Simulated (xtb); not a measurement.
**C2H6AlFO (SMILES C[O][Al]([CH3])[F]) at GFN2-xTB**

Aim: a geometry optimisation of C2H6AlFO. 

The results are computed with xtb 6.7.1 later snapshot.

6 further runs of the same task are left out: 6 set aside as unsound or not needed.

**1. The system as given**

C2H6AlFO: 11 atoms, total charge 0, spin state singlet. As SMILES, `C[O][Al]([CH3])[F]`. Geometry: a GFN2-xTB relaxation, a rough one for these elements and not checked as a minimum. This is one conformer, not always the lowest. The run starts from this shape.

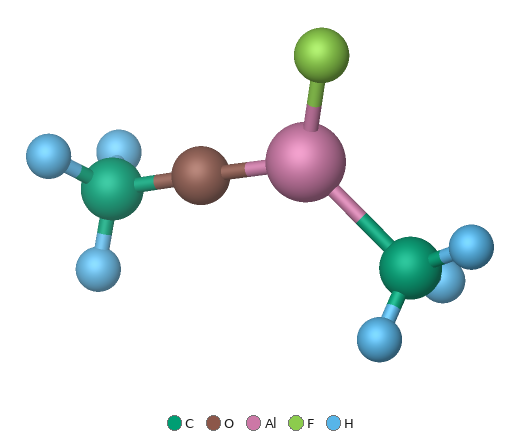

Viewed from a chosen angle; carbon teal, oxygen brown, aluminium pink, fluorine green, hydrogen blue.

**2. A structure relaxation at GFN2-xTB**

.CHRG reads:

```
0
```

.UHF reads:

```
0
```

mol.xyz reads:

```xyz
11
start
C     -1.94294000     1.10842000    -0.33562000
O     -0.59699000     0.74421000    -0.24195000
Al     0.98047000     0.29160000    -0.11457000
C      1.50806000    -1.52292000     0.48414000
F      2.13594000     1.41196000    -0.51242000
H     -2.28485000     1.00608000    -1.36799000
H     -2.54851000     0.46238000     0.30491000
H     -2.07363000     2.14589000    -0.02018000
H      1.16455000    -2.28364000    -0.21559000
H      2.58985000    -1.60275000     0.56832000
H      1.06807000    -1.76120000     1.45094000
```

Launch:

```
xtb mol.xyz --opt vtight --gfn 2 | tee xtb.out
```

Log:

```text
* xtb version 6.7.1
[...]
          :  # basis functions                  32          :
[...]
          :  # electrons                        30          :
[...]
          :  Hamiltonian                  GFN2-xTB          :
[...]
          :  net charge                          0          :
          :  unpaired electrons                  0          :
[...]
   *** convergence criteria satisfied after 13 iterations ***
[...]
   *** GEOMETRY OPTIMIZATION CONVERGED AFTER 22 ITERATIONS ***
[...]
   *** convergence criteria satisfied after 3 iterations ***
[...]
         ::                     SUMMARY                     ::
         :::::::::::::::::::::::::::::::::::::::::::::::::::::
         :: total energy             -17.337141969390 Eh    ::
         :: gradient norm              0.000079561208 Eh/a0 ::
         :: HOMO-LUMO gap              4.633846803679 eV    ::
         ::.................................................::
         :: SCC energy               -17.486112052731 Eh    ::
         :: -> isotropic ES            0.066496965452 Eh    ::
         :: -> anisotropic ES          0.004613265543 Eh    ::
         :: -> anisotropic XC         -0.000848572320 Eh    ::
         :: -> dispersion             -0.004346964913 Eh    ::
         :: repulsion energy           0.148970083341 Eh    ::
         :: add. restraining           0.000000000000 Eh    ::
         :: total charge               0.000000000000 e     ::
         :::::::::::::::::::::::::::::::::::::::::::::::::::::
[...]
        15        2.0000           -0.4150140             -11.2931 (HOMO)
        16                         -0.2447233              -6.6593 (LUMO)
[...]
     #   Z          covCN         q      C6AA      α(0)
     1   6          3.634     0.045    20.203     6.469
     2   8          1.586    -0.341    19.789     6.003
     3  13          2.255     0.416   116.025    23.643
     4   6          3.612    -0.194    24.907     7.205
     5   9          0.672    -0.267    11.974     4.085
     6   1          0.924     0.044     2.397     2.421
     7   1          0.924     0.042     2.418     2.432
     8   1          0.924     0.047     2.361     2.403
     9   1          0.925     0.069     2.092     2.262
    10   1          0.925     0.070     2.083     2.257
    11   1          0.925     0.069     2.094     2.263
[...]
     #   Z sym  total        # sym  WBO       # sym  WBO       # sym  WBO
 ---------------------------------------------------------------------------
     1   6      3.947 --     7      0.981     6      0.981     8      0.980
                             2      0.969
     2   8      2.394 --     3      1.331     1      0.969
     3  13      3.790 --     2      1.331     5      1.203     4      1.052
     4   6      3.974 --     3      1.052    10      0.942    11      0.937
                             9      0.937
     5   9      1.287 --     3      1.203
     6   1      0.998 --     1      0.981
     7   1      0.998 --     1      0.981
     8   1      0.998 --     1      0.980
     9   1      0.995 --     4      0.937
    10   1      0.994 --     4      0.942
    11   1      0.995 --     4      0.937
[...]
molecular dipole:
                 x           y           z       tot (Debye)
 q only:       -0.579      -0.754       0.233
   full:       -0.621      -0.873       0.267       2.807
molecular quadrupole (traceless):
[...]
          | TOTAL ENERGY              -17.337141969390 Eh   |
          | GRADIENT NORM               0.000079561208 Eh/α |
          | HOMO-LUMO GAP               4.633846803679 eV   |
           -------------------------------------------------
[...]
```

Standard error:

```text
normal termination of xtb
```

It took 0.086 s on 1 thread of Arm Neoverse V2, shared host.

The path in brief:

```
step  energy from the first frame kept (eV)
   0                                 0.0000
   1                                 0.0000
   2                                 0.0000
   3                                 0.0000
   4                                -0.0001
   5                                -0.0001
   6                                -0.0001
   7                                -0.0001
   8                                -0.0002
   9                                -0.0002
  10                                -0.0002
  11                                -0.0002
  12                                -0.0002
  13                                -0.0002
  14                                -0.0002
  15                                -0.0002
  16                                -0.0002
  17                                -0.0002
  18                                -0.0002
  19                                -0.0002
  20                                -0.0003
  21                                -0.0003
```

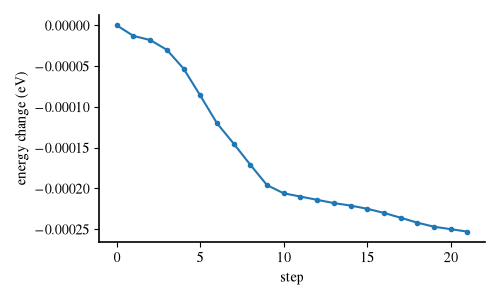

Energy along the run.

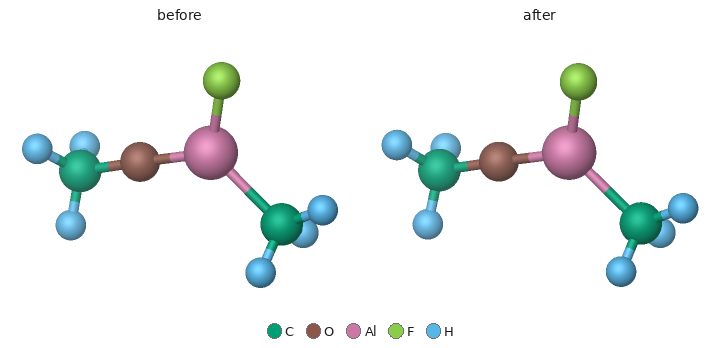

Before and after, at one scale.

After the run. Bond lengths: C1–O2 1.397 Å, O2–Al3 1.646 Å, Al3–C4 1.982 Å, Al3–F5 1.658 Å, C1–H6 1.092 Å, C1–H7 1.093 Å, C1–H8 1.092 Å, C4–H9 1.089 Å, C4–H10 1.088 Å, C4–H11 1.089 Å. Some angles: C1–O2–Al3 179.3°, O2–Al3–C4 121.8°, O2–Al3–F5 117.7°, C4–Al3–F5 120.5°, O2–C1–H6 109.9°, O2–C1–H7 109.9°, O2–C1–H8 110.1°, Al3–C4–H9 111.1°, Al3–C4–H10 110.9°, Al3–C4–H11 111.1°.

**3. Summary of results**

Level: GFN2-xTB.

| quantity | value |
| --- | --- |
| total energy at the end | -17.33714 Eh |
| dipole moment | 2.81 D |
| HOMO energy | -11.29 eV |
| LUMO energy | -6.66 eV |
| HOMO–LUMO gap | 4.63 eV |
| dispersion energy | -11.41 kJ/mol |
| mean polarisability (D4 model) | 61.4 bohr³ |

In words: At the final geometry: Bond lengths: C1–O2 1.397 Å, O2–Al3 1.646 Å, Al3–C4 1.982 Å, Al3–F5 1.658 Å, C1–H6 1.092 Å, C1–H7 1.093 Å, C1–H8 1.092 Å, C4–H9 1.089 Å, C4–H10 1.088 Å, C4–H11 1.089 Å. Some angles: C1–O2–Al3 179.3°, O2–Al3–C4 121.8°, O2–Al3–F5 117.7°, C4–Al3–F5 120.5°, O2–C1–H6 109.9°, O2–C1–H7 109.9°, O2–C1–H8 110.1°, Al3–C4–H9 111.1°, Al3–C4–H10 110.9°, Al3–C4–H11 111.1°. The optimisation took 22 steps and changed the energy by -0.000 eV.
